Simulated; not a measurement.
Si2NH9: molecular dynamics (part 1 of 4)

Si2NH9, computed with RKS PBE/6-31G*.

It belongs to a series of runs on one base structure; here: dynamics from the highest image of the converged band. Figures and captions count atoms from 1; the log counts them from 0 in places.

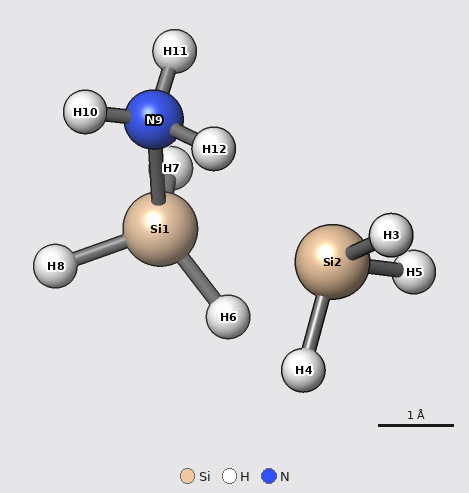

Fig. 1: The input geometry (ball-and-stick view, seen at a tilt; atoms are numbered from 1 in the order of the input).

**Input**
```yaml
crystal:
  periodic: [false, false, false]
  atoms:
    - { symbol: Si, position_ang: [-0.347584, 0.12, -0.196565] }
    - { symbol: Si, position_ang: [-0.071781, -0.059771, 3.005206] }
    - { symbol: H, position_ang: [-0.605872, -0.215894, 4.419579] }
    - { symbol: H, position_ang: [1.03095, -1.103059, 2.932603] }
    - { symbol: H, position_ang: [0.725133, 1.232786, 3.08174] }
    - { symbol: H, position_ang: [0.997918, 0.225067, 0.435514] }
    - { symbol: H, position_ang: [-0.595643, 1.374042, -0.976592] }
    - { symbol: H, position_ang: [-0.352482, -1.075863, -1.098356] }
    - { symbol: "N", position_ang: [-2.124995, -0.102126, 0.559989] }
    - { symbol: H, position_ang: [-2.640951, -0.931082, 0.212461] }
    - { symbol: H, position_ang: [-2.720699, 0.738171, 0.457992] }
    - { symbol: H, position_ang: [-1.779395, -0.202273, 1.610528] }
basis:
  gaussian: { orbitals: "6-31G*" }
hamiltonian:
  xc: pbe
md:
  timestep: 0.5
  n_steps: 200
  ensemble: nve
  temperature: 100.0
  initial_velocities: maxwell_boltzmann
  seed: 3443
```

Command:
```bash
dft run input.yaml --threads 1 --pin off --max-ram 2048MiB --backend cpu --events-out ev --progress --plain --runs-dir out
```

**Output**
```
Engine: dft, aarch64-unknown-linux-gnu
Functional definition: PBE
  parameter kappa = 0.804
  parameter beta = 0.06672455060314922
  exchange = pbe_x(kappa = kappa, mu = beta*pi^2/3)
  correlation = pbe_c(beta = beta)
1004 factors; their error is unknown
mean field evaluation 1: about -17372.7451 eV, gradient 4.8e1 eV
mean field evaluation 2: about -17365.0904 eV, gradient 7.4e1 eV
mean field evaluation 4: about -17377.9666 eV, gradient 2.8e0 eV
mean field evaluation 8: about -17377.9231 eV, gradient 1.7e-1 eV
mean field evaluation 16: about -17377.9232 eV, gradient 4.2e-5 eV
mean field -17377.92320609 eV, -638.6268986446 hartree, gradient 4.2e-5 eV, S^2 0.000000; 0 other end points of the search recorded, 0 dependent functions left out
the calculation of the forces begins
reference -17377.92324730 eV, -638.6269001590 hartree; 22, 22 occupied and 49, 49 virtual orbitals, 1004 factors
md step     0: t =     0.00 fs  T =   100.0 K  F+E_penalty+E_count = -17377.92320609 eV  E_kin = 0.129260 eV  conserved = -17377.79394610 eV  (26 SCF iters)
these checks for a lower state are left out or cut short: starts, cluster_reference, orbital_swaps, neighbouring_geometries, increment
1004 factors; their error is unknown
mean field -17377.91853772 eV, -638.6267270850 hartree, gradient 2.2e-5 eV, S^2 0.000000; 0 other end points of the search recorded, 0 dependent functions left out
the calculation of the forces begins
reference -17377.91857883 eV, -638.6267285958 hartree; 22, 22 occupied and 49, 49 virtual orbitals, 1004 factors
md step     1: t =     0.50 fs  T =    96.5 K  F+E_penalty+E_count = -17377.91853772 eV  E_kin = 0.124716 eV  conserved = -17377.79382189 eV  (29 SCF iters)
[... from here on the SCF iterations and repeated set-up lines of each step are left out, up to the last step ...]
md step     2: t =     1.00 fs  T =    87.2 K  F+E_penalty+E_count = -17377.90621932 eV  E_kin = 0.112669 eV  conserved = -17377.79355080 eV  (29 SCF iters)
md step     3: t =     1.50 fs  T =    75.2 K  F+E_penalty+E_count = -17377.89040826 eV  E_kin = 0.097177 eV  conserved = -17377.79323108 eV  (29 SCF iters)
md step     4: t =     2.00 fs  T =    64.3 K  F+E_penalty+E_count = -17377.87605449 eV  E_kin = 0.083081 eV  conserved = -17377.79297328 eV  (29 SCF iters)
md step     5: t =     2.50 fs  T =    57.5 K  F+E_penalty+E_count = -17377.86716626 eV  E_kin = 0.074305 eV  conserved = -17377.79286107 eV  (29 SCF iters)
md step     6: t =     3.00 fs  T =    56.1 K  F+E_penalty+E_count = -17377.86549833 eV  E_kin = 0.072579 eV  conserved = -17377.79291924 eV  (29 SCF iters)
md step     7: t =     3.50 fs  T =    59.6 K  F+E_penalty+E_count = -17377.87015230 eV  E_kin = 0.077044 eV  conserved = -17377.79310845 eV  (30 SCF iters)
md step     8: t =     4.00 fs  T =    65.6 K  F+E_penalty+E_count = -17377.87817417 eV  E_kin = 0.084825 eV  conserved = -17377.79334895 eV  (29 SCF iters)
md step     9: t =     4.50 fs  T =    71.4 K  F+E_penalty+E_count = -17377.88580068 eV  E_kin = 0.092247 eV  conserved = -17377.79355377 eV  (30 SCF iters)
md step    10: t =     5.00 fs  T =    74.4 K  F+E_penalty+E_count = -17377.88984108 eV  E_kin = 0.096188 eV  conserved = -17377.79365308 eV  (30 SCF iters)
md step    11: t =     5.50 fs  T =    73.6 K  F+E_penalty+E_count = -17377.88879504 eV  E_kin = 0.095187 eV  conserved = -17377.79360826 eV  (29 SCF iters)
md step    12: t =     6.00 fs  T =    69.6 K  F+E_penalty+E_count = -17377.88345380 eV  E_kin = 0.090029 eV  conserved = -17377.79342525 eV  (31 SCF iters)
md step    13: t =     6.50 fs  T =    64.7 K  F+E_penalty+E_count = -17377.87676003 eV  E_kin = 0.083591 eV  conserved = -17377.79316866 eV  (29 SCF iters)
md step    14: t =     7.00 fs  T =    61.7 K  F+E_penalty+E_count = -17377.87275114 eV  E_kin = 0.079798 eV  conserved = -17377.79295341 eV  (30 SCF iters)
md step    15: t =     7.50 fs  T =    63.3 K  F+E_penalty+E_count = -17377.87476581 eV  E_kin = 0.081870 eV  conserved = -17377.79289539 eV  (23 SCF iters)
md step    16: t =     8.00 fs  T =    70.1 K  F+E_penalty+E_count = -17377.88368707 eV  E_kin = 0.090648 eV  conserved = -17377.79303947 eV  (30 SCF iters)
md step    17: t =     8.50 fs  T =    80.4 K  F+E_penalty+E_count = -17377.89727967 eV  E_kin = 0.103956 eV  conserved = -17377.79332336 eV  (27 SCF iters)
md step    18: t =     9.00 fs  T =    90.9 K  F+E_penalty+E_count = -17377.91114631 eV  E_kin = 0.117536 eV  conserved = -17377.79361074 eV  (29 SCF iters)
md step    19: t =     9.50 fs  T =    98.3 K  F+E_penalty+E_count = -17377.92080596 eV  E_kin = 0.127037 eV  conserved = -17377.79376886 eV  (29 SCF iters)
md step    20: t =    10.00 fs  T =   100.6 K  F+E_penalty+E_count = -17377.92375535 eV  E_kin = 0.130027 eV  conserved = -17377.79372847 eV  (29 SCF iters)
md step    21: t =    10.50 fs  T =    98.3 K  F+E_penalty+E_count = -17377.92056933 eV  E_kin = 0.127065 eV  conserved = -17377.79350385 eV  (29 SCF iters)
md step    22: t =    11.00 fs  T =    94.0 K  F+E_penalty+E_count = -17377.91470753 eV  E_kin = 0.121530 eV  conserved = -17377.79317738 eV  (29 SCF iters)
md step    23: t =    11.50 fs  T =    91.6 K  F+E_penalty+E_count = -17377.91124013 eV  E_kin = 0.118375 eV  conserved = -17377.79286550 eV  (29 SCF iters)
md step    24: t =    12.00 fs  T =    94.7 K  F+E_penalty+E_count = -17377.91503095 eV  E_kin = 0.122357 eV  conserved = -17377.79267397 eV  (28 SCF iters)
md step    25: t =    12.50 fs  T =   105.5 K  F+E_penalty+E_count = -17377.92908838 eV  E_kin = 0.136434 eV  conserved = -17377.79265458 eV  (29 SCF iters)
md step    26: t =    13.00 fs  T =   124.5 K  F+E_penalty+E_count = -17377.95374443 eV  E_kin = 0.160956 eV  conserved = -17377.79278794 eV  (29 SCF iters)
md step    27: t =    13.50 fs  T =   150.0 K  F+E_penalty+E_count = -17377.98694000 eV  E_kin = 0.193940 eV  conserved = -17377.79300018 eV  (29 SCF iters)
md step    28: t =    14.00 fs  T =   179.6 K  F+E_penalty+E_count = -17378.02537330 eV  E_kin = 0.232175 eV  conserved = -17377.79319851 eV  (28 SCF iters)
md step    29: t =    14.50 fs  T =   210.9 K  F+E_penalty+E_count = -17378.06596951 eV  E_kin = 0.272667 eV  conserved = -17377.79330286 eV  (28 SCF iters)
md step    30: t =    15.00 fs  T =   242.9 K  F+E_penalty+E_count = -17378.10718639 eV  E_kin = 0.313927 eV  conserved = -17377.79325971 eV  (29 SCF iters)
md step    31: t =    15.50 fs  T =   276.1 K  F+E_penalty+E_count = -17378.14988977 eV  E_kin = 0.356836 eV  conserved = -17377.79305377 eV  (27 SCF iters)
md step    32: t =    16.00 fs  T =   313.2 K  F+E_penalty+E_count = -17378.19759072 eV  E_kin = 0.404864 eV  conserved = -17377.79272671 eV  (27 SCF iters)
md step    33: t =    16.50 fs  T =   358.5 K  F+E_penalty+E_count = -17378.25575768 eV  E_kin = 0.463361 eV  conserved = -17377.79239663 eV  (27 SCF iters)
md step    34: t =    17.00 fs  T =   416.0 K  F+E_penalty+E_count = -17378.32997973 eV  E_kin = 0.537736 eV  conserved = -17377.79224326 eV  (26 SCF iters)
md step    35: t =    17.50 fs  T =   488.0 K  F+E_penalty+E_count = -17378.42325822 eV  E_kin = 0.630811 eV  conserved = -17377.79244673 eV  (26 SCF iters)
md step    36: t =    18.00 fs  T =   572.7 K  F+E_penalty+E_count = -17378.53337514 eV  E_kin = 0.740263 eV  conserved = -17377.79311231 eV  (26 SCF iters)
md step    37: t =    18.50 fs  T =   663.2 K  F+E_penalty+E_count = -17378.65145371 eV  E_kin = 0.857213 eV  conserved = -17377.79424024 eV  (26 SCF iters)
md step    38: t =    19.00 fs  T =   747.7 K  F+E_penalty+E_count = -17378.76217745 eV  E_kin = 0.966429 eV  conserved = -17377.79574813 eV  (27 SCF iters)
md step    39: t =    19.50 fs  T =   810.7 K  F+E_penalty+E_count = -17378.84538685 eV  E_kin = 1.047908 eV  conserved = -17377.79747893 eV  (27 SCF iters)
md step    40: t =    20.00 fs  T =   835.4 K  F+E_penalty+E_count = -17378.87894206 eV  E_kin = 1.079818 eV  conserved = -17377.79912369 eV  (27 SCF iters)
md step    41: t =    20.50 fs  T =   807.6 K  F+E_penalty+E_count = -17378.84392722 eV  E_kin = 1.043856 eV  conserved = -17377.80007134 eV  (27 SCF iters)
md step    42: t =    21.00 fs  T =   723.0 K  F+E_penalty+E_count = -17378.73398419 eV  E_kin = 0.934571 eV  conserved = -17377.79941281 eV  (27 SCF iters)
md step    43: t =    21.50 fs  T =   597.0 K  F+E_penalty+E_count = -17378.56813815 eV  E_kin = 0.771702 eV  conserved = -17377.79643598 eV  (28 SCF iters)
md step    44: t =    22.00 fs  T =   469.8 K  F+E_penalty+E_count = -17378.39901603 eV  E_kin = 0.607234 eV  conserved = -17377.79178237 eV  (28 SCF iters)
md step    45: t =    22.50 fs  T =   396.6 K  F+E_penalty+E_count = -17378.30067353 eV  E_kin = 0.512616 eV  conserved = -17377.78805785 eV  (28 SCF iters)
md step    46: t =    23.00 fs  T =   418.9 K  F+E_penalty+E_count = -17378.32964695 eV  E_kin = 0.541516 eV  conserved = -17377.78813129 eV  (28 SCF iters)
md step    47: t =    23.50 fs  T =   535.8 K  F+E_penalty+E_count = -17378.48462888 eV  E_kin = 0.692527 eV  conserved = -17377.79210173 eV  (29 SCF iters)
md step    48: t =    24.00 fs  T =   702.6 K  F+E_penalty+E_count = -17378.70533209 eV  E_kin = 0.908232 eV  conserved = -17377.79710000 eV  (28 SCF iters)
md step    49: t =    24.50 fs  T =   860.9 K  F+E_penalty+E_count = -17378.91304107 eV  E_kin = 1.112774 eV  conserved = -17377.80026709 eV  (28 SCF iters)
md step    50: t =    25.00 fs  T =   968.7 K  F+E_penalty+E_count = -17379.05300454 eV  E_kin = 1.252201 eV  conserved = -17377.80080373 eV  (28 SCF iters)
md step    51: t =    25.50 fs  T =  1013.0 K  F+E_penalty+E_count = -17379.10886952 eV  E_kin = 1.309364 eV  conserved = -17377.79950597 eV  (28 SCF iters)
md step    52: t =    26.00 fs  T =  1002.3 K  F+E_penalty+E_count = -17379.09309976 eV  E_kin = 1.295546 eV  conserved = -17377.79755340 eV  (28 SCF iters)
md step    53: t =    26.50 fs  T =   955.0 K  F+E_penalty+E_count = -17379.03021365 eV  E_kin = 1.234426 eV  conserved = -17377.79578743 eV  (28 SCF iters)
md step    54: t =    27.00 fs  T =   889.1 K  F+E_penalty+E_count = -17378.94380600 eV  E_kin = 1.149207 eV  conserved = -17377.79459943 eV  (28 SCF iters)
md step    55: t =    27.50 fs  T =   817.1 K  F+E_penalty+E_count = -17378.85012192 eV  E_kin = 1.056123 eV  conserved = -17377.79399904 eV  (27 SCF iters)
md step    56: t =    28.00 fs  T =   745.5 K  F+E_penalty+E_count = -17378.75735159 eV  E_kin = 0.963569 eV  conserved = -17377.79378252 eV  (26 SCF iters)
md step    57: t =    28.50 fs  T =   676.7 K  F+E_penalty+E_count = -17378.66835532 eV  E_kin = 0.874668 eV  conserved = -17377.79368685 eV  (27 SCF iters)
md step    58: t =    29.00 fs  T =   611.9 K  F+E_penalty+E_count = -17378.58442988 eV  E_kin = 0.790915 eV  conserved = -17377.79351450 eV  (28 SCF iters)
md step    59: t =    29.50 fs  T =   553.2 K  F+E_penalty+E_count = -17378.50820731 eV  E_kin = 0.715014 eV  conserved = -17377.79319333 eV  (27 SCF iters)
md step    60: t =    30.00 fs  T =   504.3 K  F+E_penalty+E_count = -17378.44469040 eV  E_kin = 0.651913 eV  conserved = -17377.79277691 eV  (28 SCF iters)
md step    61: t =    30.50 fs  T =   470.3 K  F+E_penalty+E_count = -17378.40036695 eV  E_kin = 0.607966 eV  conserved = -17377.79240068 eV  (28 SCF iters)
md step    62: t =    31.00 fs  T =   455.6 K  F+E_penalty+E_count = -17378.38110299 eV  E_kin = 0.588904 eV  conserved = -17377.79219936 eV  (28 SCF iters)
md step    63: t =    31.50 fs  T =   462.5 K  F+E_penalty+E_count = -17378.39006316 eV  E_kin = 0.597834 eV  conserved = -17377.79222887 eV  (28 SCF iters)
md step    64: t =    32.00 fs  T =   490.8 K  F+E_penalty+E_count = -17378.42682675 eV  E_kin = 0.634381 eV  conserved = -17377.79244583 eV  (28 SCF iters)
md step    65: t =    32.50 fs  T =   537.9 K  F+E_penalty+E_count = -17378.48802618 eV  E_kin = 0.695272 eV  conserved = -17377.79275434 eV  (27 SCF iters)
md step    66: t =    33.00 fs  T =   600.2 K  F+E_penalty+E_count = -17378.56883314 eV  E_kin = 0.775758 eV  conserved = -17377.79307466 eV  (28 SCF iters)
md step    67: t =    33.50 fs  T =   673.7 K  F+E_penalty+E_count = -17378.66426353 eV  E_kin = 0.870877 eV  conserved = -17377.79338622 eV  (27 SCF iters)
md step    68: t =    34.00 fs  T =   755.0 K  F+E_penalty+E_count = -17378.76963281 eV  E_kin = 0.975899 eV  conserved = -17377.79373362 eV  (28 SCF iters)
md step    69: t =    34.50 fs  T =   840.0 K  F+E_penalty+E_count = -17378.88000120 eV  E_kin = 1.085777 eV  conserved = -17377.79422382 eV  (27 SCF iters)
md step    70: t =    35.00 fs  T =   923.5 K  F+E_penalty+E_count = -17378.98866781 eV  E_kin = 1.193656 eV  conserved = -17377.79501173 eV  (27 SCF iters)
md step    71: t =    35.50 fs  T =   997.0 K  F+E_penalty+E_count = -17379.08500247 eV  E_kin = 1.288759 eV  conserved = -17377.79624357 eV  (28 SCF iters)
md step    72: t =    36.00 fs  T =  1048.0 K  F+E_penalty+E_count = -17379.15259710 eV  E_kin = 1.354691 eV  conserved = -17377.79790601 eV  (28 SCF iters)
md step    73: t =    36.50 fs  T =  1060.2 K  F+E_penalty+E_count = -17379.17003926 eV  E_kin = 1.370441 eV  conserved = -17377.79959852 eV  (28 SCF iters)
md step    74: t =    37.00 fs  T =  1018.9 K  F+E_penalty+E_count = -17379.11743631 eV  E_kin = 1.317016 eV  conserved = -17377.80042061 eV  (28 SCF iters)
md step    75: t =    37.50 fs  T =   921.2 K  F+E_penalty+E_count = -17378.98993502 eV  E_kin = 1.190711 eV  conserved = -17377.79922442 eV  (26 SCF iters)
md step    76: t =    38.00 fs  T =   787.6 K  F+E_penalty+E_count = -17378.81355792 eV  E_kin = 1.018001 eV  conserved = -17377.79555681 eV  (28 SCF iters)
md step    77: t =    38.50 fs  T =   664.3 K  F+E_penalty+E_count = -17378.64952172 eV  E_kin = 0.858729 eV  conserved = -17377.79079274 eV  (28 SCF iters)
md step    78: t =    39.00 fs  T =   606.6 K  F+E_penalty+E_count = -17378.57196599 eV  E_kin = 0.784045 eV  conserved = -17377.78792148 eV  (28 SCF iters)
md step    79: t =    39.50 fs  T =   646.3 K  F+E_penalty+E_count = -17378.62446471 eV  E_kin = 0.835444 eV  conserved = -17377.78902092 eV  (28 SCF iters)
md step    80: t =    40.00 fs  T =   771.7 K  F+E_penalty+E_count = -17378.79064149 eV  E_kin = 0.997544 eV  conserved = -17377.79309711 eV  (27 SCF iters)
md step    81: t =    40.50 fs  T =   936.5 K  F+E_penalty+E_count = -17379.00776699 eV  E_kin = 1.210461 eV  conserved = -17377.79730572 eV  (27 SCF iters)
md step    82: t =    41.00 fs  T =  1089.1 K  F+E_penalty+E_count = -17379.20739637 eV  E_kin = 1.407712 eV  conserved = -17377.79968439 eV  (27 SCF iters)
md step    83: t =    41.50 fs  T =  1195.8 K  F+E_penalty+E_count = -17379.34575847 eV  E_kin = 1.545725 eV  conserved = -17377.80003308 eV  (26 SCF iters)
md step    84: t =    42.00 fs  T =  1245.7 K  F+E_penalty+E_count = -17379.40935962 eV  E_kin = 1.610251 eV  conserved = -17377.79910835 eV  (27 SCF iters)
md step    85: t =    42.50 fs  T =  1243.9 K  F+E_penalty+E_count = -17379.40560113 eV  E_kin = 1.607915 eV  conserved = -17377.79768608 eV  (26 SCF iters)
md step    86: t =    43.00 fs  T =  1203.3 K  F+E_penalty+E_count = -17379.35156921 eV  E_kin = 1.555331 eV  conserved = -17377.79623825 eV  (26 SCF iters)
md step    87: t =    43.50 fs  T =  1138.5 K  F+E_penalty+E_count = -17379.26661225 eV  E_kin = 1.471646 eV  conserved = -17377.79496606 eV  (27 SCF iters)
md step    88: t =    44.00 fs  T =  1063.6 K  F+E_penalty+E_count = -17379.16872203 eV  E_kin = 1.374782 eV  conserved = -17377.79394023 eV  (27 SCF iters)
md step    89: t =    44.50 fs  T =   990.0 K  F+E_penalty+E_count = -17379.07288116 eV  E_kin = 1.279668 eV  conserved = -17377.79321357 eV  (27 SCF iters)
md step    90: t =    45.00 fs  T =   926.1 K  F+E_penalty+E_count = -17378.98986189 eV  E_kin = 1.197026 eV  conserved = -17377.79283563 eV  (27 SCF iters)
md step    91: t =    45.50 fs  T =   876.1 K  F+E_penalty+E_count = -17378.92526814 eV  E_kin = 1.132468 eV  conserved = -17377.79279984 eV  (27 SCF iters)
md step    92: t =    46.00 fs  T =   840.6 K  F+E_penalty+E_count = -17378.87955164 eV  E_kin = 1.086555 eV  conserved = -17377.79299631 eV  (27 SCF iters)
md step    93: t =    46.50 fs  T =   817.3 K  F+E_penalty+E_count = -17378.84964160 eV  E_kin = 1.056404 eV  conserved = -17377.79323786 eV  (27 SCF iters)
md step    94: t =    47.00 fs  T =   803.4 K  F+E_penalty+E_count = -17378.83179956 eV  E_kin = 1.038460 eV  conserved = -17377.79333992 eV  (27 SCF iters)
md step    95: t =    47.50 fs  T =   797.8 K  F+E_penalty+E_count = -17378.82444339 eV  E_kin = 1.031238 eV  conserved = -17377.79320533 eV  (27 SCF iters)
md step    96: t =    48.00 fs  T =   802.1 K  F+E_penalty+E_count = -17378.82964585 eV  E_kin = 1.036781 eV  conserved = -17377.79286531 eV  (27 SCF iters)
md step    97: t =    48.50 fs  T =   820.2 K  F+E_penalty+E_count = -17378.85264617 eV  E_kin = 1.060175 eV  conserved = -17377.79247154 eV  (28 SCF iters)
md step    98: t =    49.00 fs  T =   856.6 K  F+E_penalty+E_count = -17378.89950119 eV  E_kin = 1.107262 eV  conserved = -17377.79223965 eV  (27 SCF iters)
md step    99: t =    49.50 fs  T =   914.0 K  F+E_penalty+E_count = -17378.97378521 eV  E_kin = 1.181430 eV  conserved = -17377.79235507 eV  (27 SCF iters)
md step   100: t =    50.00 fs  T =   990.9 K  F+E_penalty+E_count = -17379.07378018 eV  E_kin = 1.280885 eV  conserved = -17377.79289543 eV  (27 SCF iters)
md step   101: t =    50.50 fs  T =  1081.2 K  F+E_penalty+E_count = -17379.19133636 eV  E_kin = 1.397510 eV  conserved = -17377.79382621 eV  (27 SCF iters)
md step   102: t =    51.00 fs  T =  1173.9 K  F+E_penalty+E_count = -17379.31250571 eV  E_kin = 1.517444 eV  conserved = -17377.79506167 eV  (26 SCF iters)
md step   103: t =    51.50 fs  T =  1255.3 K  F+E_penalty+E_count = -17379.41910129 eV  E_kin = 1.622588 eV  conserved = -17377.79651284 eV  (27 SCF iters)
md step   104: t =    52.00 fs  T =  1309.3 K  F+E_penalty+E_count = -17379.49047291 eV  E_kin = 1.692407 eV  conserved = -17377.79806583 eV  (26 SCF iters)
md step   105: t =    52.50 fs  T =  1320.1 K  F+E_penalty+E_count = -17379.50581703 eV  E_kin = 1.706353 eV  conserved = -17377.79946448 eV  (26 SCF iters)
md step   106: t =    53.00 fs  T =  1275.2 K  F+E_penalty+E_count = -17379.44854958 eV  E_kin = 1.648354 eV  conserved = -17377.80019524 eV  (26 SCF iters)
md step   107: t =    53.50 fs  T =  1171.9 K  F+E_penalty+E_count = -17379.31423530 eV  E_kin = 1.514739 eV  conserved = -17377.79949606 eV  (26 SCF iters)
```

The PBE/6-31G* dynamics run behind this (12 atoms in its input) needed 7.7 min on one thread of Arm Neoverse V2, with a peak memory of 0.11 GiB. The host was shared with other jobs. The program was a development build.
